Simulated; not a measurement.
# SiTe (built on the sites of a database entry of SnTe), mode at q = (0, -0.5, -0.5) of 42.6i cm⁻¹, pattern of space group no. 31: energy from the parent against largest atomic shift, fitted and tested on a withheld row

System: SiTe (built on the sites of a database entry of SnTe), mode at q = (0, -0.5, -0.5) of 42.6i cm⁻¹, pattern of space group no. 31, 2 Si and 2 Te in the cell. Cell as run: a = 4.510, b = 4.510, c = 6.378 Å, angles 90.0, 90.0, 90.0°, 4 atoms. From the study “SiTe (built on the sites of a database entry of SnTe): a soft mode frozen in”.

Method: DFT LDA, scalar-relativistic, plane waves, norm-conserving pseudopotentials. Settings shared by all rows: cutoff 1120 eV, Methfessel-Paxton occupations, smearing width 0.15 eV. Each path keeps the symmetry of its pattern, so a lower phase may lie along a pattern not tried. The volume moved by more than a tenth on the k mesh of the start, so the energy gain is rough. Spin-orbit coupling is left out, which can matter for the heavy elements here. A phonon run warned that its eigensolver left some bands unconverged in a pass. The starting cell was built on a prototype and not taken from a measurement, so the phase need not exist.

Results; the value marked ? is withheld:

```csv
largest atomic shift (Å),energy from the parent (meV/atom)
0,0.00
0.04,-0.50
0.08,-1.91
0.14,?
0.22,-11.67
0.32,-20.21
0.45,-26.59
0.6,-16.57
```

Fit the rows given and predict the energy from the parent at largest atomic shift = 0.14 Å.

**Law.** Measured from the parent, where it is zero, the energy is expanded in even powers of the amplitude, as for a mode whose two signs are alike. In symbols, E = c2 u² + c4 u⁴ + c6 u⁶, with energy from the parent in meV/atom.

**Fit.** Least squares on 6 rows gives c2 = -278.083, c4 = 830.04 and c6 = -515.207.

```csv
largest atomic shift (Å),computed,fit,computed − fit
0.04,-0.50,-0.443,-0.057
0.08,-1.91,-1.746,-0.164
0.22,-11.67,-11.573,-0.097
0.32,-20.21,-20.325,0.115
0.45,-26.59,-26.553,-0.037
0.6,-16.57,-16.574,0.004
```

The quadratic term is negative, so the parent is unstable along this mode; the fit's minimum lies at u = 0.456 Å, 26.6 meV/atom down.

**Prediction.** At largest atomic shift = 0.14 Å the law predicts -5.135 meV/atom. The computed value is -5.38 meV/atom, 0.245 below the prediction (4.8 % of it). The row lies between fitted rows, so this is an interpolation. The miss is 2.6 times the rms residual of the fit, 0.095.

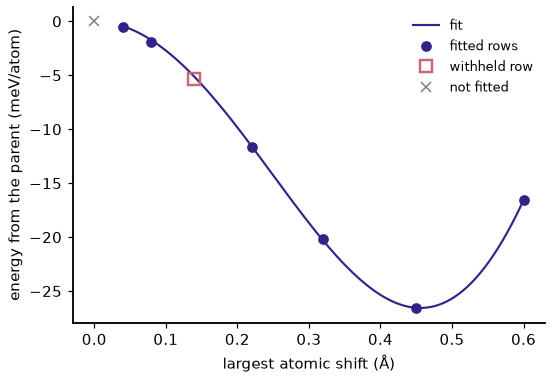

The rows, the fitted law and the withheld row.

Wall times in the study that this comes from, which may hold more runs than are used here (LDA, SiTe, cutoff 1120 eV), all on 4 threads of Arm Neoverse V1, shared host:

| run | atoms | k-mesh | q-mesh | runs | wall time |
| --- | --- | --- | --- | --- | --- |
| SCF | 2 | 6×6×6 | – | 1 | 1.8 s |
| cell relaxation | 2 | 10×10×10 | – | 3 | 10 to 30 s each |
| SCF | 2 | 10×10×10 | – | 3 | 3.1 to 3.9 s each |
| DFPT phonons | 2 | 10×10×10 | – | 1 | 34 s |
| DFPT phonons | 2 | 10×10×10 | 2×2×2 | 3 | 97 s to 1.8 min each |
| SCF | 4 | 8×8×6 | – | 9 | 17 to 39 s each |

[Logs are printed without paths, hosts, clocks, repeated set-up lines and the standing remarks that a program may print on its own settings, such as how far it seeks lower states.]

[Hosts, paths, dates, database ids (printed as entryN), source tags and the programs' standing remarks are cut or masked in the printed files.]
